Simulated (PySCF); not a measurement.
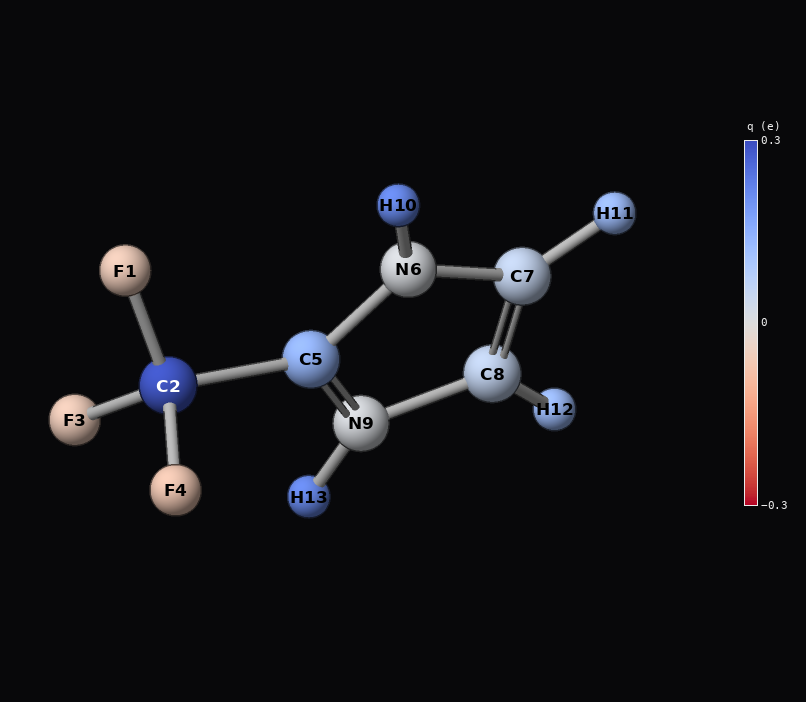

Atoms are coloured by their Hirshfeld charges. State: charge +1, singlet. Computed geometry: GFN2-xTB optimisation. No frequency run is at hand to confirm it as a minimum. Method: PBE0/pcSseg-1, gas phase (PySCF 2.14.0).

> Which atom carries the highest charge (most positive or least negative)?

C2 (0.28 e).

> And the lowest?

F4 (−0.06 e).

Give the Hirshfeld charges atom by atom.

| atom | value (e) |
| --- | --- |
| F1 | −0.05 |
| C2 | 0.28 |
| F3 | −0.05 |
| F4 | −0.06 |
| C5 | 0.13 |
| N6 | 0.01 |
| C7 | 0.05 |
| C8 | 0.05 |
| N9 | 0.01 |
| H10 | 0.21 |
| H11 | 0.12 |
| H12 | 0.12 |
| H13 | 0.21 |

Timing: the PBE0/pcSseg-1 NMR shielding run behind this (13 atoms in its input) needed 22 s of wall time on one thread (processor not recorded).
